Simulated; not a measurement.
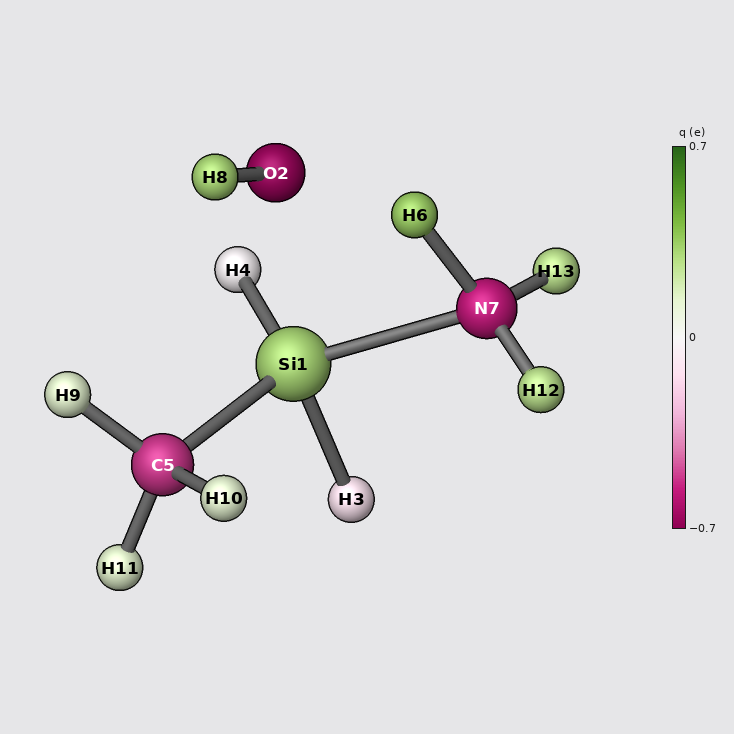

Atoms are coloured by their Mulliken charges. Computed geometry: PBE0-D4/def2-TZVP saddle-point search. Method: RKS PBE0-D4/def2-TZVP.

Which atom carries the highest charge (most positive or least negative)?

Answer. H6 (0.34 e).

And the lowest?

Answer. O2 (−0.66 e).

List the Mulliken charges.

| atom | value (e) |
| --- | --- |
| Si1 | 0.31 |
| O2 | −0.66 |
| H3 | −0.11 |
| H4 | −0.03 |
| C5 | −0.51 |
| H6 | 0.34 |
| N7 | −0.56 |
| H8 | 0.31 |
| H9 | 0.13 |
| H10 | 0.13 |
| H11 | 0.14 |
| H12 | 0.26 |
| H13 | 0.26 |

Mulliken values depend strongly on the basis set and can even reverse the polarity of a bond.

Run time: the PBE0-D4/def2-TZVP vibrational analysis behind this (13 atoms in its input) needed 2.7 min of wall time on 4 threads of Arm Neoverse V1. The host was shared, and the program was a development build.
